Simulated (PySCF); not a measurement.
# ClFHLi, a complex of two parts: interaction energy, part 4 of 4

PySCF 2.14.0. Atoms count from 0, parts from 1. The steps go on from the part before.

## 10. Coupled-cluster interaction energy: CCSD(T) and MP2, 3.75 Å

What the job is given:

```
{"job": {"kind": "intercc", "basis": "aug-cc-pVDZ", "basis_mid": "aug-cc-pVTZ", "basis_large": "aug-cc-pVQZ"}, "charge": 0, "multiplicity": 1, "parts": [{"atoms": "0-1", "charge": 0, "multiplicity": 1}, {"atoms": "2-3", "charge": 0, "multiplicity": 1}]}
Li     1.119839     0.203664     0.069560
Cl    -0.339235    -0.448242    -1.352407
F      1.363885     3.310620    -2.013424
H      0.685686     2.748211    -2.470702
```

Method: CCSD(T)/aug-cc-pVDZ and MP2/aug-cc-pVTZ, aug-cc-pVQZ counterpoise interaction energy, frozen core, gas phase.

Standard output:

```text
part 1, own basis, geometry of the cluster: E = -467.0506133055 (as before)

part 2, own basis, geometry of the cluster: E = -100.0523555206 (as before)

part 1, own basis, relaxed alone: E = -467.0519757858 (as before)

part 2, own basis, relaxed alone: E = -100.0608781985 (as before)

cluster
final grid: 4408 points
cycle   1  E = -567.1108496171  dE = -5.726e-04  |g| = 1.093e-02  |ddm| = 1.203e-01
cycle   2  E = -567.1109016299  dE = -5.201e-05  |g| = 4.600e-03  |ddm| = 2.643e-02
cycle   3  E = -567.1109093490  dE = -7.719e-06  |g| = 2.159e-03  |ddm| = 7.978e-03
cycle   4  E = -567.1109116639  dE = -2.315e-06  |g| = 4.913e-04  |ddm| = 5.264e-03
cycle   5  E = -567.1109118025  dE = -1.386e-07  |g| = 1.261e-04  |ddm| = 1.316e-03
cycle   6  E = -567.1109118117  dE = -9.198e-09  |g| = 2.126e-05  |ddm| = 4.017e-04
cycle   7  E = -567.1109118120  dE = -2.882e-10  |g| = 5.416e-06  |ddm| = 7.088e-05
converged SCF energy = -567.1109118120

part 1 in the basis of the cluster
final grid: 4408 points
cycle   1  E = -467.0506277796  dE = -1.459e-05  |g| = 6.588e-04  |ddm| = 5.793e-02
cycle   2  E = -467.0506280256  dE = -2.460e-07  |g| = 9.876e-05  |ddm| = 8.251e-03
cycle   3  E = -467.0506280324  dE = -6.823e-09  |g| = 7.411e-06  |ddm| = 1.459e-03
cycle   4  E = -467.0506280324  dE = -4.019e-11  |g| = 1.097e-06  |ddm| = 5.433e-05
converged SCF energy = -467.0506280324

part 2 in the basis of the cluster
final grid: 4408 points
cycle   1  E = -100.0523802683  dE = -2.461e-05  |g| = 9.938e-04  |ddm| = 6.857e-02
cycle   2  E = -100.0523806762  dE = -4.079e-07  |g| = 1.503e-04  |ddm| = 8.828e-03
cycle   3  E = -100.0523806876  dE = -1.133e-08  |g| = 1.296e-05  |ddm| = 1.612e-03
cycle   4  E = -100.0523806877  dE = -9.041e-11  |g| = 2.758e-06  |ddm| = 1.036e-04
converged SCF energy = -100.0523806877

Interaction energy (kcal/mol)
  counterpoise       -4.993
  uncorrected        -5.112
  dispersion part     0.000
  deformation         3.545
  binding            -1.448

Decomposition of the uncorrected value (kcal/mol)
  electrostatic      -4.868
  Pauli               0.282
  orbital            -0.398
  dispersion          0.000
  correlation        -0.128

Charge of each part in the cluster: 0.001 -0.001
part 1, own basis, geometry of the cluster: E = -467.0538916868 (as before)

part 2, own basis, geometry of the cluster: E = -100.0595879193 (as before)

part 1, own basis, relaxed alone: E = -467.0553357270 (as before)

part 2, own basis, relaxed alone: E = -100.0683486330 (as before)

cluster
final grid: 4408 points
cycle   1  E = -567.1213209258  dE = -5.411e-04  |g| = 1.108e-02  |ddm| = 1.216e-01
cycle   2  E = -567.1213720279  dE = -5.110e-05  |g| = 4.737e-03  |ddm| = 2.468e-02
cycle   3  E = -567.1213797367  dE = -7.709e-06  |g| = 2.148e-03  |ddm| = 7.658e-03
cycle   4  E = -567.1213821027  dE = -2.366e-06  |g| = 5.296e-04  |ddm| = 5.092e-03
cycle   5  E = -567.1213822498  dE = -1.471e-07  |g| = 1.334e-04  |ddm| = 1.268e-03
cycle   6  E = -567.1213822598  dE = -9.994e-09  |g| = 2.342e-05  |ddm| = 4.366e-04
cycle   7  E = -567.1213822602  dE = -3.363e-10  |g| = 5.729e-06  |ddm| = 7.821e-05
converged SCF energy = -567.1213822602

part 1 in the basis of the cluster
final grid: 4408 points
cycle   1  E = -467.0538941691  dE = -2.658e-06  |g| = 2.844e-04  |ddm| = 3.239e-02
cycle   2  E = -467.0538942048  dE = -3.573e-08  |g| = 3.770e-05  |ddm| = 3.392e-03
cycle   3  E = -467.0538942056  dE = -7.964e-10  |g| = 2.460e-06  |ddm| = 5.093e-04
converged SCF energy = -467.0538942056

part 2 in the basis of the cluster
final grid: 4408 points
cycle   1  E = -100.0596092427  dE = -2.124e-05  |g| = 8.606e-04  |ddm| = 9.459e-02
cycle   2  E = -100.0596094927  dE = -2.501e-07  |g| = 1.067e-04  |ddm| = 8.821e-03
cycle   3  E = -100.0596094974  dE = -4.635e-09  |g| = 1.417e-05  |ddm| = 1.090e-03
cycle   4  E = -100.0596094974  dE = -4.778e-11  |g| = 7.326e-06  |ddm| = 4.220e-05
converged SCF energy = -100.0596094974

Interaction energy (kcal/mol)
  counterpoise       -5.017
  uncorrected        -5.079
  dispersion part     0.000
  deformation         3.905
  binding            -1.112

Decomposition of the uncorrected value (kcal/mol)
  electrostatic      -4.856
  Pauli               0.275
  orbital            -0.378
  dispersion          0.000
  correlation        -0.120

Charge of each part in the cluster: 0.001 -0.001
part 1 in the basis of the cluster: E(HF) = -467.037264446  E2 = -0.158369461  E(CCSD corr) = -0.170273921  (T) = -0.004079229
part 2 in the basis of the cluster: E(HF) = -100.025027716  E2 = -0.226803806  E(CCSD corr) = -0.230095844  (T) = -0.004511089
cluster: E(HF) = -567.070314322  E2 = -0.385077245  E(CCSD corr) = -0.400189001  (T) = -0.008591443

Counterpoise interaction energy (kcal/mol)
  hf_small                  -5.034
  mp2_small                 -4.974
  ccsd_small                -4.921
  ccsdt_small               -4.921
  hf_large                  -4.944
  mp2_large                 -5.017
  hf_middle                 -4.959
  mp2_middle                -4.993
  scs_mp2_large             -4.912
  mp2_limit                 -5.046
  ccsdt_less_mp2             0.052
  ccsdt_limit_estimate      -4.993
  bsse_mp2_large             0.062
```

It took 45 s on 1 thread of Arm Neoverse N1, shared host; peak memory 0.6 GiB.

Contacts at this geometry (a selection, picked against the atoms' radii; other short pairs can be missing):

| atoms | distance (Å) | kind (by distance and angle) | angle (°) |
| --- | --- | --- | --- |
| Cl1···H3 | 3.54 | beyond van der Waals contact | – |

Differences are taken before rounding.

| method | interaction energy (kcal/mol) | from CCSD(T), limit estimate (kcal/mol) |
| --- | --- | --- |
| HF/aug-cc-pVDZ | -5.03 | -0.04 |
| MP2/aug-cc-pVDZ | -4.97 | +0.02 |
| CCSD/aug-cc-pVDZ | -4.92 | +0.07 |
| CCSD(T)/aug-cc-pVDZ | -4.92 | +0.07 |
| HF/aug-cc-pVQZ | -4.94 | +0.05 |
| MP2/aug-cc-pVQZ | -5.02 | -0.02 |
| SCS-MP2/aug-cc-pVQZ | -4.91 | +0.08 |
| MP2, extrapolated | -5.05 | -0.05 |
| CCSD(T), limit estimate | -4.99 | 0 |

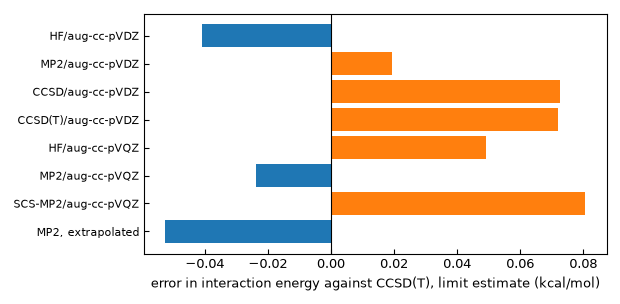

How far each level lands from CCSD(T), limit estimate.

These energies keep the parts at their geometry in the cluster; deforming them to it costs 3.90 kcal/mol (MP2).

## 11. The curve

Counterpoise interaction energies (kcal/mol):

| Li0···F2 (Å) | HF | MP2 limit | CCSD(T) estimate | time |
| --- | --- | --- | --- | --- |
| 1.69 | -15.83 | -19.71 | -19.08 | 45 s |
| 1.78 | -18.22 | -22.05 | -21.48 | 45 s |
| 1.87 | -19.15 | -22.84 | -22.32 | 49 s |
| 1.97 | -19.17 | -22.64 | -22.18 | 44 s |
| 2.06 | -18.64 | -21.84 | -21.44 | 45 s |
| 2.34 | -15.72 | -18.01 | -17.75 | 45 s |
| 2.81 | -10.74 | -11.79 | -11.67 | 46 s |
| 3.75 | -4.94 | -5.05 | -4.99 | 45 s |

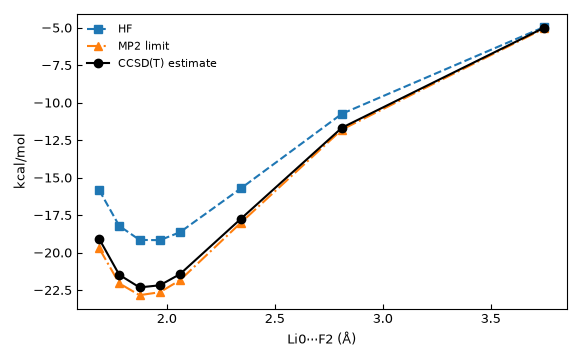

Interaction energy along the rigid scan.

## 12. Results

What follows sums up all 4 parts.

```
                            quantity                  value
                         point group                     Cs
rotational constants (main isotopes)  38.16, 5.29, 4.64 GHz
          CCSD(T) estimate at 1.69 Å        -19.08 kcal/mol
          CCSD(T) estimate at 1.78 Å        -21.48 kcal/mol
          CCSD(T) estimate at 1.87 Å        -22.32 kcal/mol
          CCSD(T) estimate at 1.97 Å        -22.18 kcal/mol
          CCSD(T) estimate at 2.06 Å        -21.44 kcal/mol
          CCSD(T) estimate at 2.34 Å        -17.75 kcal/mol
          CCSD(T) estimate at 2.81 Å        -11.67 kcal/mol
          CCSD(T) estimate at 3.75 Å         -4.99 kcal/mol
```

In words: The start of the PBE0/def2-TZVPD relaxation was shaken at random by about 0.01 Å, so part of the energy gained, and of the first lengths quoted, undoes that. Over 15 steps the energy fell by 0.686 eV; of the close pairs, F2–H3 changed most, 1.888 to 0.993 Å. Along the rigid scan the CCSD(T) estimate is lowest at 1.87 Å (-22.32 kcal/mol), where MP2 at the limit misses it by -0.52 and Hartree-Fock by +3.17.
